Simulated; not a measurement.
# Work function of Re(0001) under Cl

PBE in the unnamed code; the work function is that of the covered face.

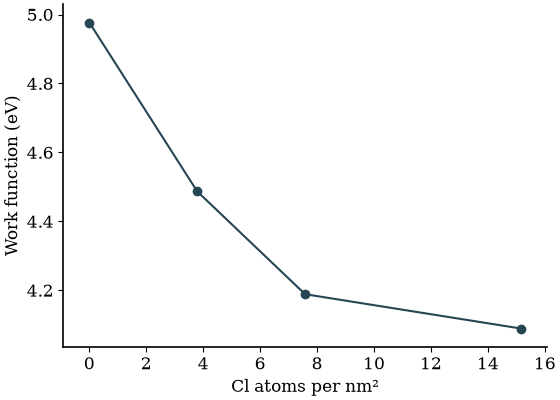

The clean face has 4.98 eV. With Cl the work function falls to 4.09 eV at 15.2 per nm², the densest layer that was run. Cl was placed in hcp hollows in every run. Whether layers this dense form on the real surface, or with other sites, isn't tested.

Unless a measurement is named, the values are calculated.

Measured cost of this study's runs, whether or not they are used above (unnamed code, PBE, cutoff 420 eV), all on 4 threads of AMD EPYC 7R43 (Zen 3), shared host:

| run | formula | atoms | k-mesh | wall time |
| --- | --- | --- | --- | --- |
| relaxation of atoms | Re | 4 | 12×12×1 | 29 s |
| relaxation of atoms and DOS | Re16Cl | 17 | 6×6×1 | 5.2 min |
| relaxation of atoms and DOS | Re8Cl | 18 | 6×6×1 | 8.1 min |
| relaxation of atoms | Re4Cl | 5 | 12×12×1 | 31 s |
